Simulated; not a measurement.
## Geometry relaxation, with input and output: CH3FGeO

- system: CH3FGeO, SMILES C[O][Ge][F]
- method: r2SCAN/def2-SVP, RKS

The geometry comes from this level: PBE0-D4/def2-TZVP. Figures and captions count atoms from 1; the log counts them from 0 in places.

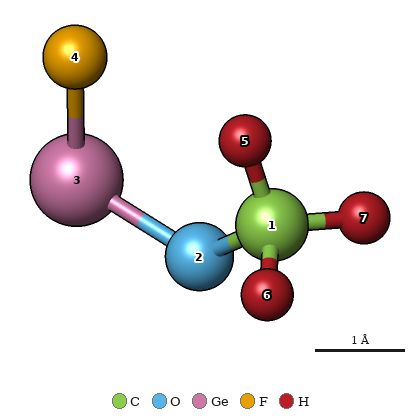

*The input geometry (ball-and-stick view, seen at a tilt; atoms are numbered from 1 in the order of the input). Sticks mark near contacts.*

Bond lengths as drawn: C–H 1.09 Å, C–O 1.41 Å, F–Ge 1.77 Å and Ge–O 1.76 Å.

### Key numbers

```tsv
quantity	value
outcome	converged
total energy	−2291.492999 hartree
basis functions	89
largest force	0.008 eV/Å
SCF solution under orbital rotations	stable
dipole moment	0.72 D
hardware	1 thread of Arm Neoverse V1, 24 GiB of memory available, shared host
wall time	29 s
peak memory	0.15 GiB
```

### Input
```yaml
crystal:
  periodic: [false, false, false]
  atoms:
    - {symbol: C, position_ang: [-0.504800, 0.491500, 0.394900]}
    - {symbol: O, position_ang: [0.412400, 0.624200, -0.671900]}
    - {symbol: Ge, position_ang: [1.441700, -0.610700, -1.398400]}
    - {symbol: F, position_ang: [0.967400, -1.990600, -0.400200]}
    - {symbol: H, position_ang: [-0.548500, -0.532200, 0.773800]}
    - {symbol: H, position_ang: [-0.208000, 1.161100, 1.206600]}
    - {symbol: H, position_ang: [-1.498700, 0.788500, 0.049700]}
basis:
  gaussian:
    orbitals: def2-SVP
total_charge: 0
hamiltonian:
  xc: r2scan
relax: {}
```

Command:
```bash
dft run in.yaml --threads 1 --pin off --max-ram 3480MiB --events-out events.jsonl --progress --plain --runs-dir runs
```

### Output
```
The last accepted step is kept in runs//last_step.txt (removed where the run ends without a failure and the disk answers)
Functional definition: r2SCAN
  name "r2SCAN"
  parameter k0 = 0.174
  parameter k1 = 0.065
  parameter a1 = 4.9479
  exchange = r2scan_x(k0 = k0, k1 = k1, a1 = a1)
  correlation = r2scan_c
974 factors; their error is unknown
mean field evaluation 1: about -62347.6391 eV, gradient 6.0e1 eV
mean field evaluation 2: about -62298.9547 eV, gradient 1.5e2 eV
mean field evaluation 4: about -62354.4844 eV, gradient 1.2e1 eV
mean field evaluation 8: about -62354.7542 eV, gradient 2.1e-1 eV
mean field evaluation 16: about -62354.6934 eV, gradient 2.4e-5 eV
mean field -62354.69335905 eV, -2291.4927154159 hartree, gradient 2.4e-5 eV, S^2 0.000000; 0 other end points of the search recorded, 0 dependent functions left out
the calculation of the forces begins
reference -62354.69336817 eV, -2291.4927157512 hartree; 29, 29 occupied and 60, 60 virtual orbitals, 974 factors
relax step   1: F+E_penalty+E_count = -62354.69335905 eV  Δ(F+E_penalty+E_count) = +0.000e0 eV  max|allowed force component| = 3.191e-1 eV/Å  Δτ_max = 0.0000 Å  (27 SCF iters, accepted)
these checks for a lower state are left out or cut short: starts, cluster_reference, orbital_swaps, neighbouring_geometries, increment
974 factors; their error is unknown
mean field -62354.70026175 eV, -2291.4929690855 hartree, gradient 2.0e-5 eV, S^2 0.000000; 0 other end points of the search recorded, 0 dependent functions left out
the calculation of the forces begins
reference -62354.70027089 eV, -2291.4929694213 hartree; 29, 29 occupied and 60, 60 virtual orbitals, 974 factors
relax step   2: F+E_penalty+E_count = -62354.70026175 eV  Δ(F+E_penalty+E_count) = -6.903e-3 eV  max|allowed force component| = 1.075e-1 eV/Å  Δτ_max = 0.0277 Å  (30 SCF iters, accepted)
these checks for a lower state are left out or cut short: starts, cluster_reference, orbital_swaps, neighbouring_geometries, increment
974 factors; their error is unknown
mean field -62354.70101016 eV, -2291.4929965891 hartree, gradient 1.9e-5 eV, S^2 0.000000; 0 other end points of the search recorded, 0 dependent functions left out
the calculation of the forces begins
reference -62354.70101931 eV, -2291.4929969251 hartree; 29, 29 occupied and 60, 60 virtual orbitals, 974 factors
relax step   3: F+E_penalty+E_count = -62354.70101016 eV  Δ(F+E_penalty+E_count) = -7.484e-4 eV  max|allowed force component| = 3.480e-2 eV/Å  Δτ_max = 0.0077 Å  (31 SCF iters, accepted)
these checks for a lower state are left out or cut short: starts, cluster_reference, orbital_swaps, neighbouring_geometries, increment
974 factors; their error is unknown
mean field evaluation 32: about -62354.7580 eV, gradient 2.0e-1 eV
mean field -62354.70105727 eV, -2291.4929983202 hartree, gradient 1.7e-5 eV, S^2 0.000000; 0 other end points of the search recorded, 0 dependent functions left out
the calculation of the forces begins
reference -62354.70106641 eV, -2291.4929986563 hartree; 29, 29 occupied and 60, 60 virtual orbitals, 974 factors
relax step   4: F+E_penalty+E_count = -62354.70105727 eV  Δ(F+E_penalty+E_count) = -4.711e-5 eV  max|allowed force component| = 1.227e-2 eV/Å  Δτ_max = 0.0021 Å  (24 SCF iters, accepted)
these checks for a lower state are left out or cut short: starts, cluster_reference, orbital_swaps, neighbouring_geometries, increment
974 factors; their error is unknown
mean field -62354.70107145 eV, -2291.4929988413 hartree, gradient 2.6e-5 eV, S^2 0.000000; 0 other end points of the search recorded, 0 dependent functions left out
the calculation of the forces begins
reference -62354.70108059 eV, -2291.4929991773 hartree; 29, 29 occupied and 60, 60 virtual orbitals, 974 factors
relax step   5: F+E_penalty+E_count = -62354.70107145 eV  Δ(F+E_penalty+E_count) = -1.418e-5 eV  max|allowed force component| = 6.091e-3 eV/Å  Δτ_max = 0.0031 Å  (24 SCF iters, accepted)
```

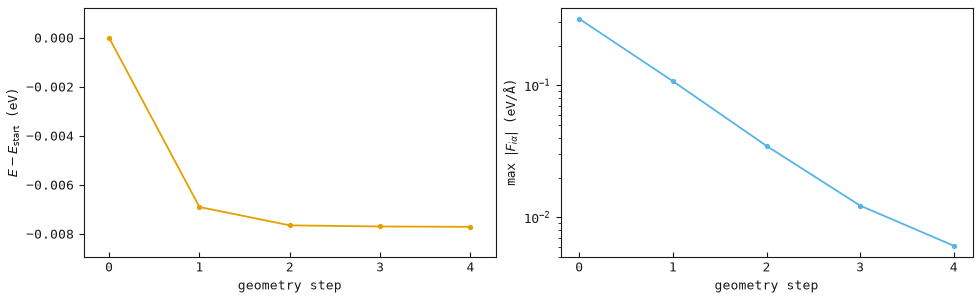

*Progress of the relaxation, step by step (the first geometry is step 0 here and step 1 in the log).*

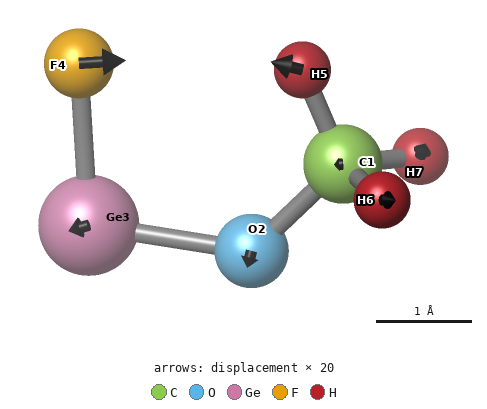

*The starting structure with the displacements as black arrows, magnified 20 times (ball-and-stick view, seen at a tilt). The two geometries are laid on each other by the best rigid fit.*

After 4 geometry steps the energy has fallen by 0.008 eV. The largest force component goes from 0.32 to 0.0061 eV/Å. F4 moves most after the best rigid fit: 0.025 Å. By element the largest moves are F 0.025 Å, H 0.018 Å, Ge 0.012 Å, O 0.009 Å, C 0.005 Å. Among the contacts that change: O2–Ge3 1.764 → 1.774 Å, C1–H5 1.092 → 1.102 Å. (Atoms are counted from 1 in the order of the input.)

```
974 factors; their error is unknown
mean field -62354.70107145 eV, -2291.4929988413 hartree, gradient 2.6e-5 eV, S^2 0.000000; 1 other end points of the search recorded, 0 dependent functions left out
the calculation of the forces begins
reference -62354.70108059 eV, -2291.4929991773 hartree; 29, 29 occupied and 60, 60 virtual orbitals, 974 factors
Total energy: -62354.70108059 eV, -2291.4929991773 hartree
Atom 0 at    -0.501094     0.489107     0.392981 Å, force     0.005057    -0.000453    -0.005101 eV/Å
Atom 1 at     0.418299     0.630146    -0.675799 Å, force    -0.005328    -0.000360     0.006091 eV/Å
Atom 2 at     1.449995    -0.614727    -1.405572 Å, force     0.001738    -0.000498    -0.001739 eV/Å
Atom 3 at     0.948052    -1.977785    -0.391238 Å, force    -0.000531    -0.000255     0.000362 eV/Å
Atom 4 at    -0.536568    -0.544980     0.771910 Å, force    -0.000044     0.001032    -0.000008 eV/Å
Atom 5 at    -0.210775     1.166141     1.213731 Å, force    -0.000412     0.000396     0.000358 eV/Å
Atom 6 at    -1.506410     0.783897     0.048487 Å, force    -0.000479     0.000139     0.000038 eV/Å
Dipole moment:    -0.040427     0.143438    -0.003106 e Å
```

### Trajectory as extended XYZ (Å, eV, eV/Å), 5 frames, from step=1 to step=5
```
7
Properties=species:S:1:pos:R:3:forces:R:3 step=1 energy=-62354.69336
C    -0.5048    0.4915    0.3949    0.1200   0.0157  -0.1409
O     0.4124    0.6242   -0.6719   -0.0346   0.1086   0.0024
Ge    1.4417   -0.6107   -1.3984    0.2336  -0.0859  -0.2312
F     0.9674   -1.9906   -0.4002   -0.0750  -0.0232   0.0906
H    -0.5485   -0.5322    0.7738   -0.0003  -0.3191   0.1051
H    -0.2080    1.1611    1.2066    0.0544   0.2029   0.2451
H    -1.4987    0.7885    0.0497   -0.2981   0.1009  -0.0712
7
Properties=species:S:1:pos:R:3:forces:R:3 step=2 energy=-62354.70026
C    -0.5019    0.4881    0.3932    0.0473  -0.0246  -0.0462
O     0.4167    0.6237   -0.6759   -0.0410   0.1075   0.0123
Ge    1.4502   -0.6122   -1.4062    0.0555  -0.0507  -0.0462
F     0.9496   -1.9722   -0.3896    0.0006  -0.0486   0.0161
H    -0.5417   -0.5433    0.7723    0.0005  -0.0733   0.0235
H    -0.2077    1.1621    1.2114    0.0178   0.0596   0.0642
H    -1.5036    0.7857    0.0493   -0.0806   0.0301  -0.0238
7
Properties=species:S:1:pos:R:3:forces:R:3 step=3 energy=-62354.70101
C    -0.5023    0.4895    0.3934    0.0065  -0.0122  -0.0029
O     0.4168    0.6264   -0.6758   -0.0166   0.0348   0.0079
Ge    1.4504   -0.6142   -1.4065    0.0139  -0.0213  -0.0086
F     0.9532   -1.9786   -0.3918   -0.0017  -0.0024   0.0023
H    -0.5409   -0.5447    0.7724   -0.0020   0.0056   0.0008
H    -0.2089    1.1657    1.2139   -0.0033  -0.0029  -0.0028
H    -1.5068    0.7878    0.0490    0.0032  -0.0016   0.0034
7
Properties=species:S:1:pos:R:3:forces:R:3 step=4 energy=-62354.70106
C    -0.5018    0.4893    0.3931    0.0022  -0.0071  -0.0004
O     0.4170    0.6281   -0.6760   -0.0019   0.0123   0.0000
Ge    1.4507   -0.6145   -1.4061   -0.0011  -0.0070   0.0026
F     0.9511   -1.9784   -0.3914    0.0005   0.0014  -0.0010
H    -0.5392   -0.5448    0.7721   -0.0010   0.0042  -0.0003
H    -0.2096    1.1657    1.2138   -0.0012  -0.0021  -0.0024
H    -1.5068    0.7864    0.0491    0.0025  -0.0017   0.0015
7
Properties=species:S:1:pos:R:3:forces:R:3 step=5 energy=-62354.70107
C    -0.5011    0.4891    0.3930    0.0051  -0.0005  -0.0051
O     0.4183    0.6301   -0.6758   -0.0053  -0.0004   0.0061
Ge    1.4500   -0.6147   -1.4056    0.0017  -0.0005  -0.0017
F     0.9481   -1.9778   -0.3912   -0.0005  -0.0003   0.0004
H    -0.5366   -0.5450    0.7719    0.0000   0.0010   0.0000
H    -0.2108    1.1661    1.2137   -0.0004   0.0004   0.0004
H    -1.5064    0.7839    0.0485   -0.0005   0.0001   0.0000
```

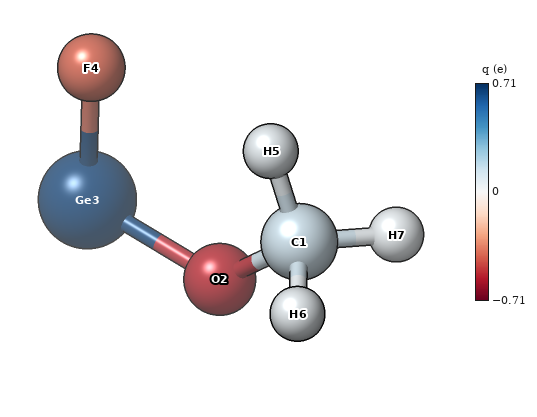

*Mulliken charges, as the colour of each atom (ball-and-stick view, seen at a tilt; atoms are numbered from 1 in the order of the input).*

By element: C +0.13, O −0.53, Ge +0.67, F −0.41 and H +0.04 to +0.05 e.
